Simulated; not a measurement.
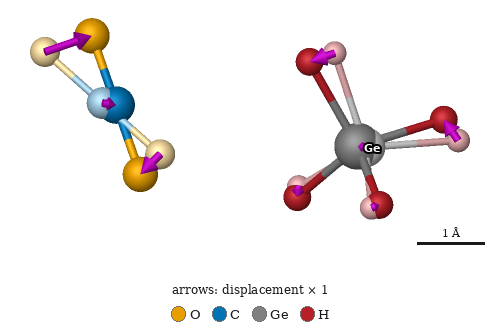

This is a relaxation of CH$_{4}$GeO$_{2}$. The starting structure is drawn faded, the final one solid; purple arrows show the displacements, at their true length. The two geometries are superimposed by the best rigid fit.

A ball-and-stick model, seen from a free direction.

The calculation used RKS PBE0-D4/def2-TZVP. (force threshold 0.005 eV/Å; at most 200 steps)

**What happened in the run?**

The energy falls by 4.60 kJ/mol in 22 accepted moves (27 points after the start). Largest force component: 1.4 eV/Å at the start, 0.0033 eV/Å at the end. The line search rejected the trial steps at points 4, 9, 13, 16, 19 of the run, counted from 0. The forces were under the threshold at step 8 (counted from 0), but the run went on from there. The largest move after the best rigid fit is that of an O atom, 0.78 Å. Largest moves by element: O 0.78 Å, H 0.41 Å, C 0.21 Å, Ge 0.12 Å. Some distances before and after: C–O 1.173 → 1.156 Å, Ge–H 1.550 → 1.534 Å.

Limits of the set-up: the start holds two separate molecules, 3.2 Å apart at their closest, whose relative position is a soft coordinate.

Run time: the PBE0-D4/def2-TZVP relaxation behind this (8 atoms in its input) needed 53 s on 4 threads of Arm Neoverse V1. Launch command: `dft run in.yaml --threads 4 --pin off --events-out ev --progress --plain --max-ram 9574MiB`. The host was shared with other jobs. The program was a development build.
